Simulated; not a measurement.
A series of calculations on SiSF2 and related structures

**1. Relaxation**

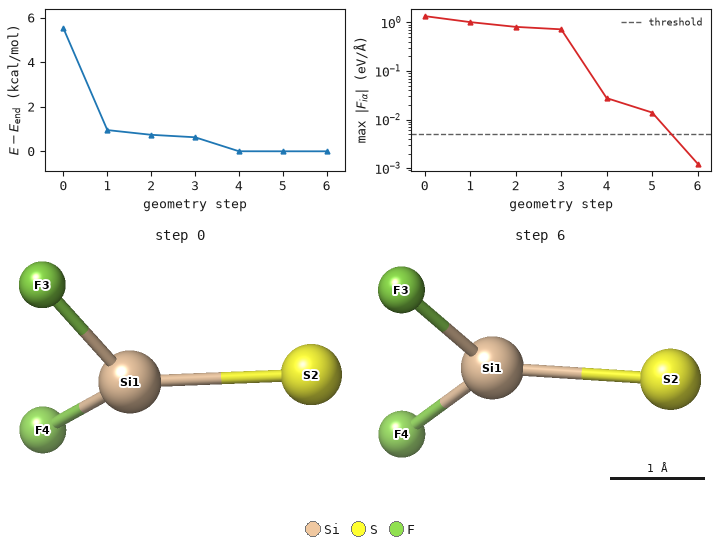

First and last geometry of a relaxation of SiSF₂, with the history of the run. The picture is a ball-and-stick view, seen from a free direction.

It is one of the separated products of a reaction.

Theory: RKS PBE0-D4/def2-TZVP. Set-up: force threshold 0.005 eV/Å; at most 200 steps.

**Read the history and describe the run.**

It converged. Over 6 geometry steps the energy falls by 5.52 kcal/mol. Largest force component: 1.3 eV/Å at the start, 0.0012 eV/Å at the end. Si1 moves most after the best rigid fit: 0.19 Å. Largest moves by element: Si 0.19 Å, S 0.06 Å, F 0.06 Å. Among the contacts that change: Si1–S2 1.946 → 1.915 Å, Si1–F3 1.592 → 1.570 Å, Si1–F4 1.581 → 1.570 Å. Among the angles between lasting bonds that change: S2–Si1–F3 125.1° → 128.4°, S2–Si1–F4 125.6° → 128.4°. Cost: 9 s on 4 threads of Arm Neoverse V2 (shared host).

| step | E − E(0), kcal/mol | largest force component, eV/Å |
| --- | --- | --- |
| 0 | 0.00 | 1.3478 |
| 1 | -4.57 | 1.0140 |
| 2 | -4.78 | 0.8098 |
| 3 | -4.89 | 0.7209 |
| 4 | -5.52 | 0.0277 |
| 5 | -5.52 | 0.0140 |
| 6 | -5.52 | 0.0012 |

**2. Relaxation**

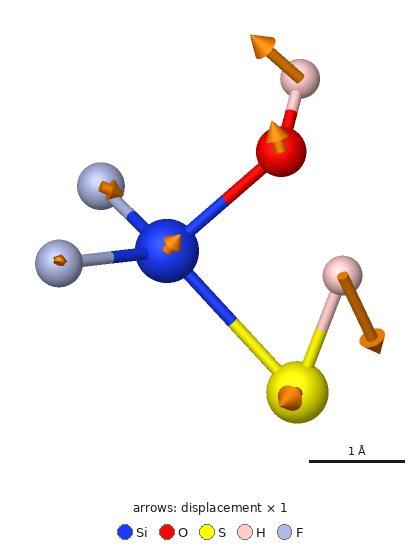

A relaxation of SiH2SOF2 (started from a transition state, displaced along its imaginary mode). The starting structure is drawn; orange arrows show the displacements, at their true length. The two geometries are superimposed by the best rigid fit.

Style: ball-and-stick. Shown face on.

Theory: RKS PBE0-D4/def2-TZVP. Set-up: force threshold 0.005 eV/Å; at most 200 steps.

### What happened in the run?

The atom that moves furthest after the best rigid fit is an H atom (1.17 Å). Largest moves by element: H 1.17 Å, S 0.42 Å, O 0.35 Å, F 0.27 Å, Si 0.25 Å. Near-neighbour distances that change, for instance: H–Si 1.875 → 2.536 Å, O–Si 1.688 → 1.617 Å, S–Si 2.043 → 2.094 Å, H–S 1.389 → 1.345 Å. Among the angles between lasting bonds that change: Si–S–H 62.9° → 92.4°, O–Si–S 90.9° → 110.6°, S–Si–F 120.9° → 106.4°. Among other motions, groups turn about S–Si by about 45°, O–Si by about 40°. Over 18 accepted moves (21 points after the start) the energy falls by 1.147 eV. The largest force component goes from 1.5 to 0.0044 eV/Å. The line search rejected the trial steps at points 10, 13, 17 of the run, counted from 0. The run took 54 s on 4 threads of Arm Neoverse V2 (shared host).

**3. Reaction**

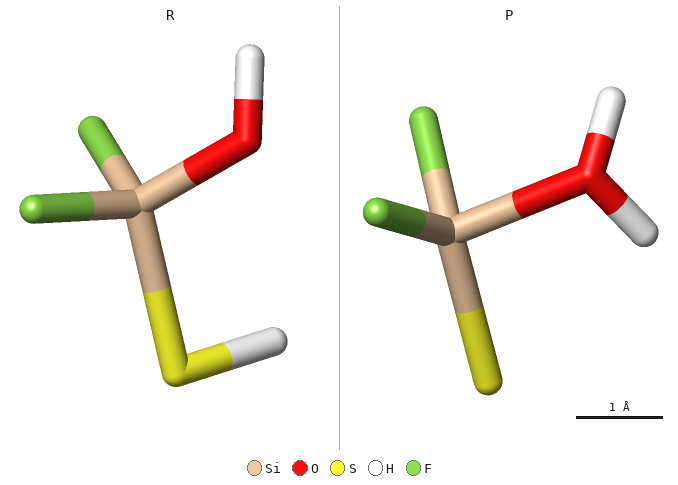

Reactant (R) and product (P) of one elementary step of SiH2SOF2. The picture is a stick view, seen at a tilt.

Stationary points at PBE0-D4/def2-TZVP, single-point energies with CCSD(T)/CBS, B97M-V, BLYP-D4, wB97M-V (def2-TZVPP where no basis is named). The energies are electronic, without zero-point or thermal terms, and both ends are the minima reached downhill from the saddle, with any fragments still in contact. CCSD(T)/CBS stands for a frozen-core estimate: MP2 correlation extrapolated from def2-TZVPP and def2-QZVPP, CCSD(T) minus MP2 from the smaller set.

> Predict the saddle point between them and the barrier.

From R over the saddle to P, a bond forms: H–O (2.95 → 1.17 → 0.97 Å). A bond breaks: H–S (1.34 → 1.81 → 2.75 Å). Bonds that stay but change much: O–Si (1.62 → 1.78 → 1.90 Å). The saddle has one imaginary mode, 1092i cm⁻¹. With CCSD(T)/CBS the barrier is 1.75 eV from R and 0.34 eV from P, and P lies 1.41 eV above R.

```
      level  barrier from R (eV)  barrier from P (eV)  P less R (eV)
CCSD(T)/CBS                 1.75                 0.34           1.41
     B97M-V                 1.68                 0.32           1.36
    BLYP-D4                 1.62                 0.25           1.37
    wB97M-V                 1.70                 0.32           1.38
```

Against CCSD(T)/CBS, wB97M-V comes closest on the barrier from R (−0.05 eV) and BLYP-D4 misses most (−0.13 eV).

The saddle point in the same view, with dashed sticks for the bonds that form or break:

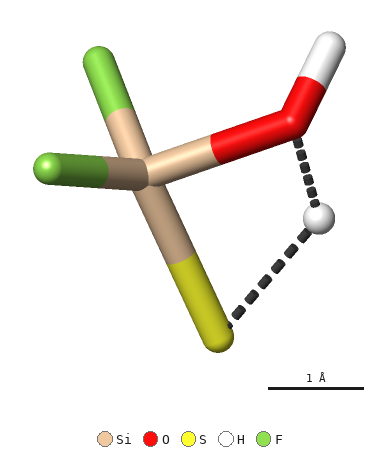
